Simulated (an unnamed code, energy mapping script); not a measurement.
# VSe2 monolayer: J from the energies of magnetic orders, part 2 of 3

Aim: the exchange couplings of VSe2 monolayer from the energies of a few collinear orders, and the ordering temperature that they give.

PBE with U = 0.64 eV on V d, ortho-atomic projectors; plane waves, U on orthogonalised atomic orbitals unless named otherwise, collinear spin, no spin–orbit coupling.

So far. Step 4 (Order 1: parallel, cell A of 6 atoms): The run ends ferromagnetic.

### 5. Order 2: compensated +−, cell A of 6 atoms

This order reverses 4 of the 6 neighbours at 3.35 Å, 4 of the 6 neighbours at 5.81 Å and 0 of the 6 neighbours at 6.71 Å, counted for an average magnetic atom.

Contents of input.yaml:

```yaml
crystal:
  lattice:
    - [3.354999867, 0.0, 0.0]
    - [-3.354999868, 5.81103023, 0.0]
    - [0.0, 0.0, 18.067]
  atoms:
    - { symbol: V, position: [0.0, 0.0, 0.5], spin: 2.0 }
    - { symbol: V, position: [0.0, 0.5, 0.5], spin: -2.0 }
    - { symbol: Se, position: [0.666666667, 0.166666666, 0.584879] }
    - { symbol: Se, position: [0.666666667, 0.666666667, 0.584879] }
    - { symbol: Se, position: [0.333333333, 0.333333334, 0.415121] }
    - { symbol: Se, position: [0.333333333, 0.833333333, 0.415121] }
magnetization:
  spin_polarized: true
kpoints:
  mp_grid: { grid: [12, 6, 1] }
hamiltonian:
  xc: pbe
  hubbard:
    sites:
      - { species: V, l: d, u_eff: 0.64 }
      - { site: 0, l: d, u_eff: 0.64, starting_ns: [{ spin: up, occupation_matrix: v1_major }, { spin: down, occupation_matrix: v1_minor }] }
      - { site: 1, l: d, u_eff: 0.64, starting_ns: [{ spin: up, occupation_matrix: v1_minor }, { spin: down, occupation_matrix: v1_major }] }
    projectors: ortho-atomic
    occupation_matrices:
      v1_major:
        matrix:
          - [0.523, 0.0, 0.0, 0.0, 0.0]
          - [0.0, 0.531, 0.0, 0.0, 0.053]
          - [0.0, 0.0, 0.531, 0.053, 0.0]
          - [0.0, 0.0, 0.053, 0.451, 0.0]
          - [0.0, 0.053, 0.0, 0.0, 0.451]
      v1_minor:
        matrix:
          - [0.164, 0.0, 0.0, 0.0, 0.0]
          - [0.0, 0.354, 0.0, 0.0, -0.08]
          - [0.0, 0.0, 0.354, -0.08, 0.0]
          - [0.0, 0.0, -0.08, 0.254, 0.0]
          - [0.0, -0.08, 0.0, 0.0, 0.254]
scf:
  occupations: { method: fermi_dirac, width: 0.05 }
output:
  eigenvalues: true
  write_density: true
  write_potential: true
  elf: true
  volumetric_format: npy
```

The run is started by

```
dft run input.yaml --threads 4 --pin off --max-ram 8192MiB --backend cpu --events-out ev --progress --plain --runs-dir out
```

Numbers of over 12 decimals in the logs are rounded to 6 here.

Output:

```text
[...]
Crystal: 6 atoms, lattice volume = 352.234 Å³
Basis set: ecut = 420 eV, 6929 PW (Γ)
Bands: 57, of which v1, the nominal top of the filled ones, is band 45 counted from 1 (44 counted from 0)
Symmetry: 4 space group operations
[...]
k-points: 25 of 72
[...]
Starting moments: Σ|m| = 4 μB on 2 of 6 sites
Starting magnetic order: antiferromagnet; a translation exchanges its spin sublattices: spin-degenerate at every k-point
[...]
the translation (0, 0.5, 0) carries every atom to within crystal.symmetry.tolerance of an atom of its element with the starting moment reversed, but both spin channels are solved: the dense FFT box has an odd point count along it
SCF iter   1: F=—  HF=-27704.071113 eV  |F-HF|=—  |Δ(HF+E_count)|=         —  Δρ=2.07e-2 (↑2.07e-2 ↓2.07e-2)  dr2=3.15e0  dr2_m=1.12e0  M=-0.000 μB ∫|m|=2.893 μB  β_m=0.30  ethr=3.10e-3  ⟨swp⟩=8.1  Hψ=11591  notcnv=0  defer=28
[...]
SCF iter  26: F=-27703.815027 eV  HF=-27703.815027 eV  |F-HF|=1.98e-8  |Δ(HF+E_count)|=   3.54e-9  Δρ=1.94e-6 (↑7.56e-7 ↓1.94e-6)  dr2=2.35e-8  dr2_m=3.96e-9  M=-0.000 μB ∫|m|=2.367 μB  ethr=8.91e-11  ⟨swp⟩=1.0  Hψ=6412  notcnv=0
SCF 1 converged in 26 iterations: F = -27703.815027 eV  dr2 = 2.35e-8
[...]
SCF converged after 26 iterations
Magnetization: -0.0001 μB (45.0000 up, 45.0000 down)
Absolute magnetization: 2.3606 μB (∫|ρ↑−ρ↓|, with the PAW one-centre terms)
[...]
Per-site moments (μB) at R_I (Å): [(0.921630, 1.019105), (-0.921707, 1.019105), (-0.025857, 1.019105), (0.025866, 1.019105), (0.025866, 1.019105), (-0.025857, 1.019105)]
Free energy (F): -27703.815027 eV
[...]
Internal energy: -27703.784467 eV  (E = F + TS)
E sigma→0 (E₀):  -27703.799747 eV
Entropy (-TS):   -0.030560 eV (-5.093 meV/atom)
Fermi energy:    0.233341 eV
[...]
--- Specified on-site occupations, and those of the state reported ---
  electrons in the specified blocks: 7.7340 specified, 7.7403 found
[...]
--- Band table (eV; the first three rows and the last of 50) ---
  k-point 0 ↑: bands = [... 41 lower, -0.7549, -0.5110, 0.0332, 0.2089, 0.6973, 1.1023, 1.1166, 1.4867, ... 8 higher]
  k-point 1 ↑: bands = [... 41 lower, -0.7916, -0.5447, -0.1657, -0.1180, 0.6801, 0.9842, 1.0867, 1.6560, ... 8 higher]
  k-point 2 ↑: bands = [... 41 lower, -0.9469, -0.8961, -0.3711, -0.3700, 0.6378, 0.9253, 1.1116, 1.9014, ... 8 higher]
  k-point 24 ↓: bands = [... 41 lower, -2.5671, -1.8940, -1.8179, 0.2635, 0.7500, 0.9841, 1.6088, 1.7209, ... 8 higher]
Occupation matrices written to <dir>
```

Run time: 31 s. Hardware: 4 threads of Arm Neoverse V2, shared host; peak memory 1.7 GiB; 2 min of CPU time.

Spin moment in the sphere by atom:

```
atom  spin moment in the sphere (μB)
  V1                           0.922
  V2                          -0.922
 Se3                          -0.026
 Se4                           0.026
 Se5                           0.026
 Se6                          -0.026
```

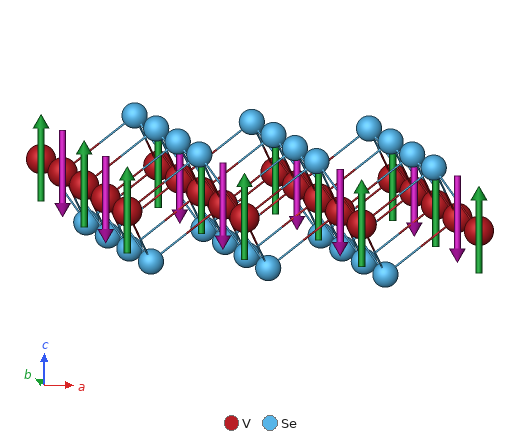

Spin moment in the sphere as arrows, the longest 0.922 μB. Up and down stand for the sign. Arrows give size and sign along the axis of quantisation, drawn up and down the page. The two directions have two colours. 3×2×1 cells are drawn. Some periodic images of atoms are drawn too.

The run ends antiferromagnetic, 29.05 meV a magnetic atom above the parallel order of its cell (energies taken at zero occupation width, not the printed F).

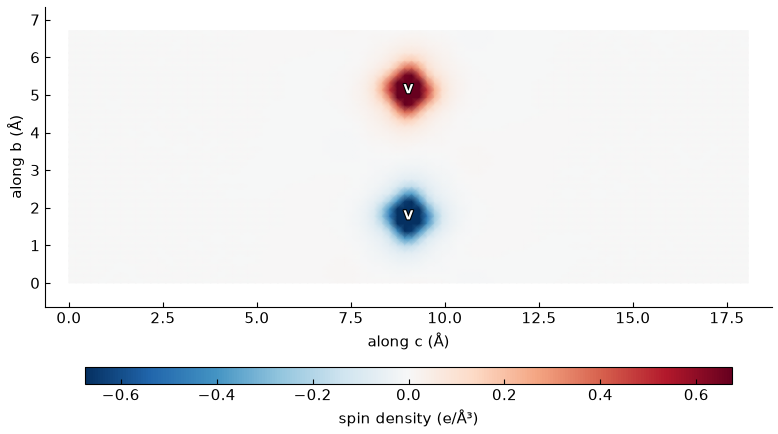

Spin density in the cb plane at fractional x = 0.000, with atoms of V within 0.2 Å of it. The map starts off the cell's origin, so that atoms lie inside it.

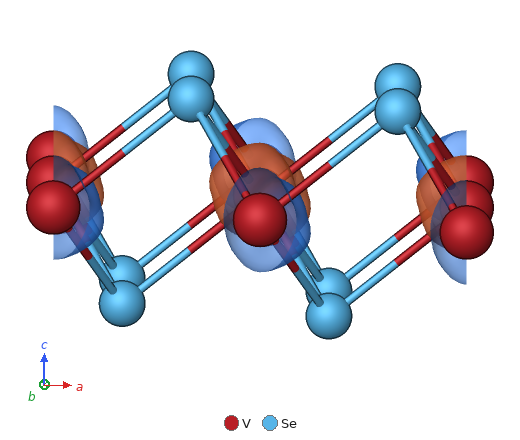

Surfaces of spin density = ±0.21 e/Å³, which hold about 50 % of the integral of its size. The two colours are the two signs. 2×1×1 cells are drawn.

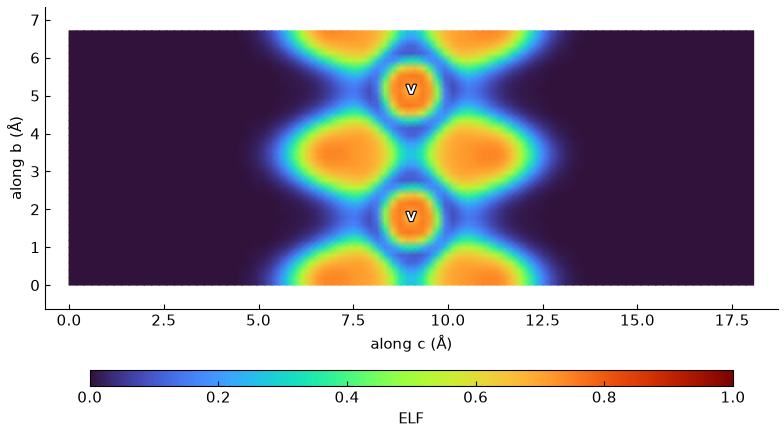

ELF in the cb plane at fractional x = 0.000, with atoms of V within 0.2 Å of it. It is the smooth field of the valence electrons, not physical close to the nuclei. The map starts off the cell's origin, so that atoms lie inside it.

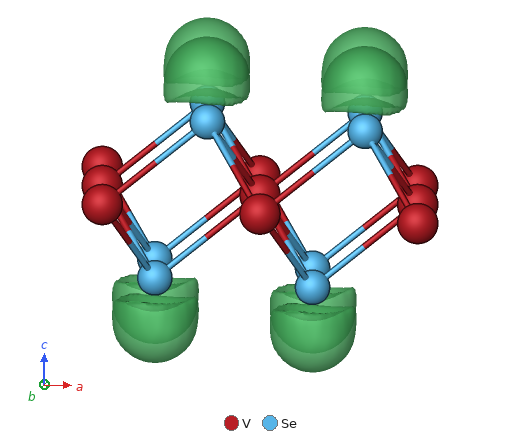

Surface of ELF = 0.81. 2×1×1 cells are drawn.

### 6. Parallel start in cell B (9 atoms)

A new cell needs its own zero of energy.

Contents of input.yaml:

```yaml
crystal:
  lattice:
    - [3.354999867, 0.0, 0.0]
    - [-5.032499802, 8.716545345, 0.0]
    - [0.0, 0.0, 18.067]
  atoms:
    - { symbol: V, position: [0.0, 0.0, 0.5], spin: 2.0 }
    - { symbol: V, position: [0.0, 0.333333333, 0.5], spin: 2.0 }
    - { symbol: V, position: [0.0, 0.666666667, 0.5], spin: 2.0 }
    - { symbol: Se, position: [0.666666667, 0.111111111, 0.584879] }
    - { symbol: Se, position: [0.666666667, 0.444444444, 0.584879] }
    - { symbol: Se, position: [0.666666667, 0.777777778, 0.584879] }
    - { symbol: Se, position: [0.333333333, 0.222222222, 0.415121] }
    - { symbol: Se, position: [0.333333333, 0.555555556, 0.415121] }
    - { symbol: Se, position: [0.333333333, 0.888888889, 0.415121] }
magnetization:
  spin_polarized: true
kpoints:
  mp_grid: { grid: [12, 4, 1] }
hamiltonian:
  xc: pbe
  hubbard:
    sites:
      - { species: V, l: d, u_eff: 0.64 }
      - { site: 0, l: d, u_eff: 0.64, starting_ns: [{ spin: up, occupation_matrix: v1_major }, { spin: down, occupation_matrix: v1_minor }] }
      - { site: 1, l: d, u_eff: 0.64, starting_ns: [{ spin: up, occupation_matrix: v1_major }, { spin: down, occupation_matrix: v1_minor }] }
      - { site: 2, l: d, u_eff: 0.64, starting_ns: [{ spin: up, occupation_matrix: v1_major }, { spin: down, occupation_matrix: v1_minor }] }
    projectors: ortho-atomic
    occupation_matrices:
      v1_major:
        matrix:
          - [0.523, 0.0, 0.0, 0.0, 0.0]
          - [0.0, 0.531, 0.0, 0.0, 0.053]
          - [0.0, 0.0, 0.531, 0.053, 0.0]
          - [0.0, 0.0, 0.053, 0.451, 0.0]
          - [0.0, 0.053, 0.0, 0.0, 0.451]
      v1_minor:
        matrix:
          - [0.164, 0.0, 0.0, 0.0, 0.0]
          - [0.0, 0.354, 0.0, 0.0, -0.08]
          - [0.0, 0.0, 0.354, -0.08, 0.0]
          - [0.0, 0.0, -0.08, 0.254, 0.0]
          - [0.0, -0.08, 0.0, 0.0, 0.254]
scf:
  occupations: { method: fermi_dirac, width: 0.05 }
output:
  eigenvalues: true
```

Output:

```text
[...]
Crystal: 9 atoms, lattice volume = 528.352 Å³
Basis set: ecut = 420 eV, 10377 PW (Γ)
Bands: 85, of which v1, the nominal top of the filled ones, is band 68 counted from 1 (67 counted from 0)
Symmetry: 12 space group operations
[...]
k-points: 17 of 48
[...]
Starting moments: Σ|m| = 6 μB on 3 of 9 sites
[...]
k-point 1 ↑: bands = [... 64 lower, -0.7257, -0.6057, -0.4902, -0.4568, -0.1034, 0.6675, 0.9329, 1.0112, ... 13 higher]
  k-point 2 ↑: bands = [... 64 lower, -0.7827, -0.7642, -0.7125, -0.2356, -0.2356, 0.5664, 0.9273, 0.9273, ... 13 higher]
  k-point 16 ↓: bands = [... 64 lower, -1.3519, -1.3519, 0.6308, 0.6308, 1.4571, 1.6473, 1.7671, 1.7671, ... 13 higher]
Occupation matrices written to <dir>
[key lines of the parts left out:]
SCF converged after 21 iterations
Magnetization: 2.7084 μB (68.8542 up, 66.1458 down)
Free energy (F): -41555.800706 eV
Fermi energy:    0.410298 eV
```

Wall time 41 s (4 threads); peak memory 2.2 GiB; 2.7 min of CPU time.

The run ends ferromagnetic. For each magnetic atom its energy differs from the parallel run of the first cell by 0.00 meV, an error that one common reference would have brought in.

### 7. Order 4: uncompensated ++−, cell B of 9 atoms

This order reverses 2.67 of the 6 neighbours at 3.35 Å, 4 of the 6 neighbours at 5.81 Å and 2.67 of the 6 neighbours at 6.71 Å, counted for an average magnetic atom.

input.yaml: that of step 6 with these lines changed.

```diff
@@ -8,3 +8,3 @@
     - { symbol: V, position: [0.0, 0.333333333, 0.5], spin: 2.0 }
-    - { symbol: V, position: [0.0, 0.666666667, 0.5], spin: 2.0 }
+    - { symbol: V, position: [0.0, 0.666666667, 0.5], spin: -2.0 }
     - { symbol: Se, position: [0.666666667, 0.111111111, 0.584879] }
@@ -26,3 +26,3 @@
       - { site: 1, l: d, u_eff: 0.64, starting_ns: [{ spin: up, occupation_matrix: v1_major }, { spin: down, occupation_matrix: v1_minor }] }
-      - { site: 2, l: d, u_eff: 0.64, starting_ns: [{ spin: up, occupation_matrix: v1_major }, { spin: down, occupation_matrix: v1_minor }] }
+      - { site: 2, l: d, u_eff: 0.64, starting_ns: [{ spin: up, occupation_matrix: v1_minor }, { spin: down, occupation_matrix: v1_major }] }
     projectors: ortho-atomic
```

Output:

```text
[...]
Crystal: 9 atoms, lattice volume = 528.352 Å³
Basis set: ecut = 420 eV, 10377 PW (Γ)
Bands: 85, of which v1, the nominal top of the filled ones, is band 68 counted from 1 (67 counted from 0)
Symmetry: 4 space group operations
[...]
k-points: 17 of 48
[...]
Starting moments: Σ|m| = 6 μB on 3 of 9 sites
[...]
k-point 1 ↑: bands = [... 64 lower, -0.6283, -0.4703, -0.1742, -0.1648, 0.6344, 0.9035, 0.9509, 1.0009, ... 13 higher]
  k-point 2 ↑: bands = [... 64 lower, -0.7455, -0.6072, -0.3861, -0.2040, 0.6659, 0.8920, 0.9037, 0.9646, ... 13 higher]
  k-point 16 ↓: bands = [... 64 lower, -1.4198, -1.3894, -0.0094, 0.2203, 0.8700, 1.2020, 1.2456, 1.7102, ... 13 higher]
Occupation matrices written to <dir>
[key lines of the parts left out:]
SCF converged after 27 iterations
Magnetization: 0.8270 μB (67.9135 up, 67.0865 down)
Free energy (F): -41555.728491 eV
Fermi energy:    0.270097 eV
```

It took 43 s on 4 threads; peak memory 2.2 GiB.

The run ends ferrimagnetic, 27.30 meV a magnetic atom above the parallel order of its cell (energies taken at zero occupation width, not the printed F).

### 8. Run 5 (parallel; cell C, 9 atoms)

A new cell needs its own zero of energy.

This run holds the same structure in another cell (a 3.355 → 5.811 Å, γ 120.0 → 30.0°).

Contents of input.yaml:

```yaml
crystal:
  lattice:
    - [-1.0e-09, 5.81103023, 0.0]
    - [-5.032499802, 8.716545345, 0.0]
    - [0.0, 0.0, 18.067]
  atoms:
    - { symbol: V, position: [0.0, 0.0, 0.5], spin: 2.0 }
    - { symbol: V, position: [0.0, 0.333333333, 0.5], spin: 2.0 }
    - { symbol: V, position: [0.0, 0.666666667, 0.5], spin: 2.0 }
    - { symbol: Se, position: [0.666666667, 0.666666666, 0.584879] }
    - { symbol: Se, position: [0.666666667, 0.0, 0.584879] }
    - { symbol: Se, position: [0.666666667, 0.333333333, 0.584879] }
    - { symbol: Se, position: [0.333333333, 0.0, 0.415121] }
    - { symbol: Se, position: [0.333333333, 0.333333334, 0.415121] }
    - { symbol: Se, position: [0.333333333, 0.666666667, 0.415121] }
magnetization:
  spin_polarized: true
kpoints:
  mp_grid: { grid: [11, 11, 1] }
hamiltonian:
  xc: pbe
  hubbard:
    sites:
      - { species: V, l: d, u_eff: 0.64 }
      - { site: 0, l: d, u_eff: 0.64, starting_ns: [{ spin: up, occupation_matrix: v1_major }, { spin: down, occupation_matrix: v1_minor }] }
      - { site: 1, l: d, u_eff: 0.64, starting_ns: [{ spin: up, occupation_matrix: v1_major }, { spin: down, occupation_matrix: v1_minor }] }
      - { site: 2, l: d, u_eff: 0.64, starting_ns: [{ spin: up, occupation_matrix: v1_major }, { spin: down, occupation_matrix: v1_minor }] }
    projectors: ortho-atomic
    occupation_matrices:
      v1_major:
        matrix:
          - [0.523, 0.0, 0.0, 0.0, 0.0]
          - [0.0, 0.531, 0.0, 0.0, 0.053]
          - [0.0, 0.0, 0.531, 0.053, 0.0]
          - [0.0, 0.0, 0.053, 0.451, 0.0]
          - [0.0, 0.053, 0.0, 0.0, 0.451]
      v1_minor:
        matrix:
          - [0.164, 0.0, 0.0, 0.0, 0.0]
          - [0.0, 0.354, 0.0, 0.0, -0.08]
          - [0.0, 0.0, 0.354, -0.08, 0.0]
          - [0.0, 0.0, -0.08, 0.254, 0.0]
          - [0.0, -0.08, 0.0, 0.0, 0.254]
scf:
  occupations: { method: fermi_dirac, width: 0.05 }
output:
  eigenvalues: true
```

Output:

```text
[...]
Crystal: 9 atoms, lattice volume = 528.352 Å³
Basis set: ecut = 420 eV, 10321 PW (Γ)
Bands: 85, of which v1, the nominal top of the filled ones, is band 68 counted from 1 (67 counted from 0)
Symmetry: 36 space group operations
[...]
k-points: 16 of 121
[...]
Starting moments: Σ|m| = 6 μB on 3 of 9 sites
[...]
k-point 0 ↑: bands = [... 64 lower, -0.3432, -0.3432, -0.0166, 0.4660, 0.4660, 0.7298, 0.7298, 0.7298, ... 13 higher]
  k-point 1 ↑: bands = [... 64 lower, -0.4245, -0.4216, -0.0637, 0.4177, 0.4449, 0.7137, 0.7431, 0.7500, ... 13 higher]
  k-point 2 ↑: bands = [... 64 lower, -0.7611, -0.6093, -0.1350, 0.2789, 0.3959, 0.7176, 0.7375, 0.7915, ... 13 higher]
  k-point 15 ↓: bands = [... 64 lower, -0.7556, -0.7291, 0.3830, 0.5272, 0.5272, 1.8351, 1.8543, 1.8543, ... 13 higher]
Occupation matrices written to <dir>
[key lines of the parts left out:]
SCF converged after 19 iterations
Magnetization: 2.7790 μB (68.8895 up, 66.1105 down)
Free energy (F): -41555.795991 eV
Fermi energy:    0.420958 eV
```

Run time: 32 s. Hardware: 4 threads; peak memory 2.2 GiB.

The run ends ferromagnetic. For each magnetic atom its energy differs from the parallel run of the first cell by 1.78 meV, an error that one common reference would have brought in.

### 9. Order 6: uncompensated ++−, cell C of 9 atoms

This order reverses 4 of the 6 neighbours at 3.35 Å, 0 of the 6 neighbours at 5.81 Å and 4 of the 6 neighbours at 6.71 Å, counted for an average magnetic atom.

input.yaml: that of step 8 with these lines changed.

```diff
@@ -8,3 +8,3 @@
     - { symbol: V, position: [0.0, 0.333333333, 0.5], spin: 2.0 }
-    - { symbol: V, position: [0.0, 0.666666667, 0.5], spin: 2.0 }
+    - { symbol: V, position: [0.0, 0.666666667, 0.5], spin: -2.0 }
     - { symbol: Se, position: [0.666666667, 0.666666666, 0.584879] }
@@ -26,3 +26,3 @@
       - { site: 1, l: d, u_eff: 0.64, starting_ns: [{ spin: up, occupation_matrix: v1_major }, { spin: down, occupation_matrix: v1_minor }] }
-      - { site: 2, l: d, u_eff: 0.64, starting_ns: [{ spin: up, occupation_matrix: v1_major }, { spin: down, occupation_matrix: v1_minor }] }
+      - { site: 2, l: d, u_eff: 0.64, starting_ns: [{ spin: up, occupation_matrix: v1_minor }, { spin: down, occupation_matrix: v1_major }] }
     projectors: ortho-atomic
```

Output:

```text
[...]
Crystal: 9 atoms, lattice volume = 528.352 Å³
Basis set: ecut = 420 eV, 10321 PW (Γ)
Bands: 85, of which v1, the nominal top of the filled ones, is band 68 counted from 1 (67 counted from 0)
Symmetry: 12 space group operations
[...]
k-points: 16 of 121
[...]
Starting moments: Σ|m| = 6 μB on 3 of 9 sites
[...]
k-point 0 ↑: bands = [... 64 lower, -0.0879, -0.0879, 0.2391, 0.6177, 0.7559, 0.7559, 1.1273, 1.1273, ... 13 higher]
  k-point 1 ↑: bands = [... 64 lower, -0.1878, -0.1770, 0.1859, 0.6121, 0.7083, 0.7576, 1.0319, 1.1431, ... 13 higher]
  k-point 2 ↑: bands = [... 64 lower, -0.5862, -0.4017, 0.1099, 0.4970, 0.6547, 0.7558, 0.9601, 1.1456, ... 13 higher]
  k-point 15 ↓: bands = [... 64 lower, -0.8764, -0.7127, -0.1467, 0.0668, 0.1178, 1.2924, 1.4288, 1.5830, ... 13 higher]
Occupation matrices written to <dir>
[key lines of the parts left out:]
SCF converged after 29 iterations
Magnetization: 0.8248 μB (67.9124 up, 67.0876 down)
Free energy (F): -41555.745079 eV
Fermi energy:    0.276584 eV
```

Wall time 43 s (4 threads); peak memory 2.3 GiB; 2.8 min of CPU time.

The run ends ferrimagnetic, 20.08 meV a magnetic atom above the parallel order of its cell (energies taken at zero occupation width, not the printed F).

[end of part 2 of 3]

[Logs and program files are shortened in this print: banners, set-up blocks, solver, clock and traceback lines can be left out without a mark of their own.]

[Logs are printed without paths, hosts, clocks, repeated set-up lines and the standing remarks that a program may print on its own settings, such as how far it seeks lower states.]

[Hosts, paths, dates, database ids (printed as entryN), source tags and the programs' standing remarks are cut or masked in the printed files.]

[Where a cell is said to come from a database of computed structures, the database is the Materials Project.]
